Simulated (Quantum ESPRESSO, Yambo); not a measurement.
# A GW chain in Yambo: SbSI (2H monolayer (Janus)), part 3 of 3

Wanted: ground state, empty states, screening and self-energy for SbSI (2H monolayer (Janus)).

Quantum ESPRESSO 7.5 and Yambo 5.3.0; PBE and many-body steps on it, plane waves. Known limits of the many-body steps: not at the basis limit; no spin-orbit coupling.

So far. Step 3 (Bands along the symmetry lines): The gap is 1.163 eV, −0.037 eV from the run before at this level. Step 4 (Empty states on the mesh, 6×6×1 mesh, 144 bands): On this mesh the gap is 1.163 eV.

## (6) Screening and self-energy, 6×6×1 mesh, 144 bands, screening to 108.8 eV

Now the one-shot GW correction: screening in the RPA, then the self-energy of the levels asked for.

This step: G0W0 on PBE, plane waves, norm-conserving pseudopotentials.

File gw1.in:

```
HF_and_locXC
gw0
dyson
ppa
em1d
rim_cut
rim_w
RandQpts= 3000000
RandGvec= 100 RL
CUTGeo= "slab z"
RandGvecW= 9 RL
EXXRLvcs= 88 Ry
VXCRLvcs= 352 Ry
Chimod= "HARTREE"
% BndsRnXp
 1 | 144 |
%
NGsBlkXp= 8 Ry
% LongDrXp
 1 | 1 | 0 |
%
% GbndRnge
 1 | 144 |
%
DysSolver= "n"
ExtendOut
PPAPntXp= 27.21138 eV
% QPkrange
 1 | 1 | 26 | 29 |
 4 | 4 | 26 | 29 |
%
```

Command:

```
$ OMP_NUM_THREADS=1 mpirun -n 4 yambo -F gw1.in -J gw1 -C gw1 > gw1.log
```

Log:

```text
 Yambo, version 5.3.0

 [02] CORE Variables Setup
 =========================

  [... cell, symmetries and grids as in the set-up ...]

  [02.05] Energies & Occupations
  ==============================

  [X] === General ===
  [X] Electronic Temperature                        :  0.000000  0.000000 [eV K]
  [X] Bosonic    Temperature                        :  0.000000  0.000000 [eV K]
  [X] Finite Temperature mode                       : no
  [X] El. density                                   :  0.24839E+24 [cm-3]
  [X] Fermi Level                                   : -0.141599 [eV]

  [X] === Gaps and Widths ===
  [X] Conduction Band Min                           :  1.163032 [eV]
  [X] Valence Band Max                              :  0.000000 [eV]
  [X] Filled Bands                                  :  27
  [X] Empty Bands                                   :   28  144
  [X] Direct Gap                                    :  1.960087 [eV]
  [X] Direct Gap localized at k                     :   4
  [X] Indirect Gap                                  :  1.163032 [eV]
  [X] Indirect Gap between kpts                     :   1   4
  [X] Last valence band width                       :  0.797055 [eV]
  [X] 1st conduction band width                     :  0.965179 [eV]

 [03] Transferred momenta grid and indexing
 ==========================================

 IBZ Q-points                                      :   7
 BZ  Q-points                                      :   36

 K/Q-points units:
 rlu = crystal or reduced units; cc = cartesian coordinates; iku = interal k-units

 Q [1]          [rlu]:  0.000000  0.000000  0.000000
 Q [2]          [rlu]: -0.72336E-17  0.16667       0.0000
 Q [3]          [rlu]: -0.14467E-16  0.33333       0.0000
 Q [4]          [rlu]:  0.21701E-16 -0.50000       0.0000
 Q [5]          [rlu]:  0.166667  0.166667  0.000000
 Q [6]          [rlu]:  0.166667  0.333333  0.000000
 Q [7]          [rlu]:  0.333333  0.333333  0.000000

 [04] Coloumb potential Random Integration (RIM)
 ===============================================

 Performing RIM of v_slab

  [04.01] RIM initialization
  ==========================

  * Diagonal components only detected *

  8 x (sBL volume)        :  0.037573 [a.u.]
  sBZ random points       :  3000000
  Points outside the sBZ  :  24001124
  RL volume               :  0.169077 [a.u.]
  Integrated volume       :  0.169069 [a.u.]

  [04.02] RIM integrals
  =====================

  Gamma point sphere radius             :  0.037932 [a.u.]
  Points outside the sphere             :  2398760
  [Int_sBZ(q=0) 1/q^2]*(Vol_sBZ)^(-1/3) =:  7.514377
                                 should be <:  7.795600

  Summary of Coulomb integrals for non-metallic bands |Q|[au] RIM/Bare

  Q [1] 0.100000E-4 0.963925 * Q [2] 0.161546 1.008934
  Q [5] 0.279805 1.027605 * Q [3] 0.323091 1.025225
  Q [6] 0.427409 1.017975 * Q [4] 0.484637 1.015006
  Q [7] 0.559610 1.011274
  Non-periodic chartesian directions : none
  Optical renormalization            :  30.23562 [au]
  Polarizability dimension           : length

 [05] Coloumb potential CutOffslab
 =================================

 Cut directionsZ
 Slab Cutoff:Z
 Symmetry test passed : yes

 [06] Dipoles
 ============

  [06.01] Setup: observables and procedures
  =========================================

  [WARNING] [x,Vnl] slows the Dipoles computation. To neglect it rename the ns.kb_pp file

 [07] Dynamic Dielectric Matrix (PPA)
 ====================================

 [WR./gw1//ndb.pp]---------------------------------------------------------------
  Brillouin Zone Q/K grids (IBZ/BZ)                :    7   36    7   36
  RL vectors                                       :  24065 [WF]
  Coulomb cutoff potential                         : slab z
  Electronic Temperature                           :  0.000000 [K]
  Bosonic    Temperature                           :  0.000000 [K]
  PPA    diel. fun.  energies                      : Perdew, Burke & Ernzerhof(X)+Perdew, Burke & Ernzerhof(C)
  wavefunctions                                    : Perdew, Burke & Ernzerhof(X)+Perdew, Burke & Ernzerhof(C)
  Global Gauge                                     : length
  X matrix size                                    :   561
  X band range                                     :    1  144
  X e/h energy range                               : -1.000000 -1.000000 [eV]
  X Time ordering                                  : R
  X Hxc Kernel                                     : HARTREE
  X Drude frequency                                :  0.000000  0.000000
  X poles                                          :  100.0000 [o/o]
  RL vectors in the sum                            :  24065
  [r,Vnl] included                                 : yes
  Field direction                                  :  0.707107E-5  0.707107E-5   0.00000
  BZ energy Double Grid                            : no
  BZ energy DbGd points                            : 0
  BZ Q point size factor                           : -1.000000
  X Optical Averaged directions                    : none

 [08] Local Exchange-Correlation + Non-Local Fock
 ================================================

 [VXC] Plane waves :  163741
 [EXS] Plane waves :  20515

 QP @ state[ 1 ] K range:  1  1
 QP @ state[ 1 ] b range:  26  29
 QP @ state[ 2 ] K range:   4   4
 QP @ state[ 2 ] b range:  26  29

 [xc] Functional : Perdew, Burke & Ernzerhof(X)+Perdew, Burke & Ernzerhof(C)
 [xc] LIBXC used to calculate xc functional
  PP Number of Atomic Species                      :  3
  NLCC RL compoments                               :  163741
  PP Number of Atomic Species                      :  3
  NLCC RL compoments                               :  163741

 [xc] E_xc :  -43.15162 [Ha]
      E_xc :  -86.30324 [Ry]

  Local XC kind (lXC) : Perdew, Burke & Ernzerhof(X)+Perdew, Burke & Ernzerhof(C)
  Non-Local XC kind (nlXC) : Hartree-Fock

  Corrections @ K [1] :  [eV]
 <26|nlXC|26> = -16.28778 -0.31226E-18 <26|lXC|26> = -13.99634 -0.94408E-16
 <27|nlXC|27> = -16.28778  0.60485E-17 <27|lXC|27> = -13.99634  0.000000
 <28|nlXC|28> = -8.487977  0.29708E-18 <28|lXC|28> = -11.90408  0.94408E-16
 <29|nlXC|29> = -8.619698 -0.15935E-17 <29|lXC|29> = -12.34550  0.28323E-15

  Corrections @ K [4] :  [eV]
 <26|nlXC|26> = -15.73706 -0.11877E-17 <26|lXC|26> = -13.04371  0.000000
 <27|nlXC|27> = -15.97452  0.11466E-16 <27|lXC|27> = -13.33631 -0.37763E-15
 <28|nlXC|28> = -7.700805 -0.14935E-17 <28|lXC|28> = -10.95357 -0.70806E-16
 <29|nlXC|29> = -7.850266  0.73856E-18 <29|lXC|29> = -11.70873  0.18882E-15

 [09] Dyson equation: Newton solver
 ==================================

  [09.01] RIM-W interpolation
  ===========================

  [WARNING] RIM-W works only for 2D semiconductors with slab cutoff
  Found compatible q grid: 2D
  q_min[ 1 ]:  0.16667      0.22159E-11   0.0000     [rlu]
   0.166667  0.083333  0.000000 [iku]
  q_min[ 2 ]:  0.72336E-17  0.16667       0.0000     [rlu]
   0.48586E-11  0.16667       0.0000     [iku]
  G-vectors :   9
  G-vectors loaded:   63
  Number of interpolated frequencies:  2

  Evaluating coefficients q = 0
  Evaluating coefficients q = 0

  [09.02] RIM-W integrals
  =======================

  8 x (sBL volume)        :  0.037573 [a.u.]
  sBZ random points       :  3000000
  Points outside the sBZ  :  24001124
  RL volume               :  0.169077 [a.u.]
  Integrated volume       :  0.169069 [a.u.]

  [09.03] RIM integrals
  =====================

  Comparison between head Wc = W - v averages: < Wc > [au] RIM-W/RIM

   < -Wc [Q = 1] > 0.318040E-1 0.386195E-4 * < -Wc [Q = 2] > 0.005380 0.005221
   < -Wc [Q = 3] > 0.001033 0.001016 * < -Wc [Q = 4] > 0.356105E-3 0.352592E-3
   < -Wc [Q = 5] > 0.001485 0.001456 * < -Wc [Q = 6] > 0.502140E-3 0.497128E-3
   < -Wc [Q = 7] > 0.241712E-3 0.240267E-3

  Comparison between head Wc = W - v averages: < Wc > [au] RIM-W/RIM

   < -Wc [G = 1,G`=0] > 0.318040E-1 0.386195E-4 * < -Wc [G = 2,G`=0] >-0.001783 0.000000
   < -Wc [G = 3,G`=0] >-0.001783 0.000000 * < -Wc [G = 4,G`=0] >-0.399429E-4  0.00000
   < -Wc [G = 5,G`=0] >-0.399443E-4  0.00000 * < -Wc [G = 6,G`=0] > 0.153633E-3  0.00000
   < -Wc [G = 7,G`=0] > 0.153636E-3  0.00000 * < -Wc [G = 8,G`=0] >-0.152671E-4  0.00000
   < -Wc [G = 9,G`=0] >-0.152670E-4  0.00000

 [10] G0W0 (W PPA)
 =================

 [  GW  ] Bands range     :    1  144
 [GW/PPA] G damping       :  0.100000 [eV]

 QP @ state[ 1 ] K range:  1  1
 QP @ state[ 1 ] b range:  26  29
 QP @ state[ 2 ] K range:   4   4
 QP @ state[ 2 ] b range:  26  29

  Sc/G bands                                       :    1  144
  Sc/G damping                                     :  0.100000 ev
  Sc bands terminator                              : no
  Sx RL components                                 :  20515

  QP @ state[ 1 ] K range                          :  1  1
  QP @ state[ 1 ] b range                          :  26  29
  QP @ state[ 2 ] K range                          :   4   4
  QP @ state[ 2 ] b range                          :  26  29
  GF energies kind                                 : Perdew, Burke & Ernzerhof(X)+Perdew, Burke & Ernzerhof(C)
  GF WF`s kind                                     : Perdew, Burke & Ernzerhof(X)+Perdew, Burke & Ernzerhof(C)
  Xs energies kind                                 : Perdew, Burke & Ernzerhof(X)+Perdew, Burke & Ernzerhof(C)
  Xs WF`s kind                                     : Perdew, Burke & Ernzerhof(X)+Perdew, Burke & Ernzerhof(C)

 [14] Game Over & Game summary
```

This step gave:

```yaml
g0w0_gap_on_the_points_computed: 2.062 eV
starting_gap_on_the_mesh: 1.163 eV
k_of_the_valence_top: 0, 0, 0
k_of_the_conduction_bottom: 0, -0.5, 0
least_direct_g0w0_gap_on_the_computed_points: 2.957 eV
z_at_the_valence_top: 0.7520
z_at_the_conduction_bottom: 0.7622
```

The gap on the mesh goes from 1.16 eV to 2.06 eV, a correction of +0.90 eV. The start differs from the 1.20 eV found before because the two sample other k points.

Limits: finite bands, cutoff and mesh; no spin-orbit coupling. v1 is the top filled band, c1 the lowest empty one. The levels before and after the correction (eV, zero at the valence-band top of each column):

|  | conduction bottom | valence top |
| --- | --- | --- |
| Kohn-Sham | 1.16 | 0.00 |
| G0W0 | 2.06 | 0.00 |

|  | level | energy (eV) |
| --- | --- | --- |
| Kohn-Sham | Γ v2-v1 | 0.000 |
| Kohn-Sham | Γ c1 | 1.981 |
| Kohn-Sham | Γ c2 | 2.184 |
| Kohn-Sham | (0 -0.5 0) v2 | -1.005 |
| Kohn-Sham | (0 -0.5 0) v1 | -0.797 |
| Kohn-Sham | (0 -0.5 0) c1 | 1.163 |
| Kohn-Sham | (0 -0.5 0) c2 | 2.923 |
| G0W0 | Γ v2-v1 | 0.000 |
| G0W0 | Γ c1 | 3.021 |
| G0W0 | Γ c2 | 3.285 |
| G0W0 | (0 -0.5 0) v2 | -1.126 |
| G0W0 | (0 -0.5 0) v1 | -0.895 |
| G0W0 | (0 -0.5 0) c1 | 2.062 |
| G0W0 | (0 -0.5 0) c2 | 4.001 |

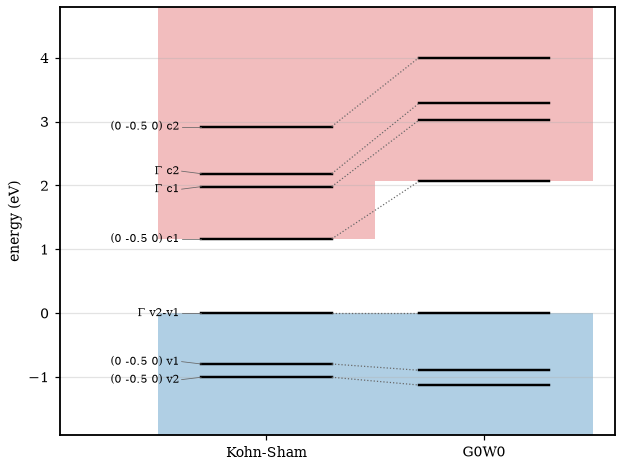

Levels before and after the correction. Shaded: valence and conduction bands.

## (7) Where the time went

Times are wall times on the hardware named with each run, good to a factor of about two.

| step | time | memory (GiB) |
| --- | --- | --- |
| ground state | 32 s | 0.9 |
| bands along the symmetry lines | 18 s | 0.7 |
| empty states on the mesh | 68 s | 1.4 |

## (8) Outcome

```json
{
 "PBE gap": "1.16 eV, indirect",
 "G0W0 gap on the mesh": "2.06 eV",
 "GW settings": "6×6×1 mesh, 144 bands, screening to 108.8 eV, Godby-Needs plasmon pole",
 "known limits": "not at the basis limit; no spin-orbit coupling"
}
```

What this shows: G0W0 moves the gap on the mesh from 1.16 eV to 2.06 eV (+0.90 eV), with Z of 0.75 and 0.76 at the edges. Only 2 of the mesh's irreducible points were corrected, so a valley elsewhere could overtake. The dearest step here is «screening and self-energy». Bands and cutoff are finite, so the gap is not at the basis limit. The miss can reach some tenths of an eV and take either sign; the mesh is an error of its own. In the G0W0 run levels were corrected at 2 k points alone, so a gap called «on the mesh» is the least over those, and an edge elsewhere would be missed. The many-body steps are scalar-relativistic: spin-orbit coupling is not in them.

[Paths, hosts, dates, memory and timing lines, banners, echoed tables and standing remarks are left out of the program output.]

[Logs are printed without paths, hosts, clocks, repeated set-up lines and the standing remarks that a program may print on its own settings, such as how far it seeks lower states.]

[Runs of the session that timed out or met a known fault of the program may be left out.]

[Hosts, paths, dates, database ids (printed as entryN), source tags and the programs' standing remarks are cut or masked in the printed files.]
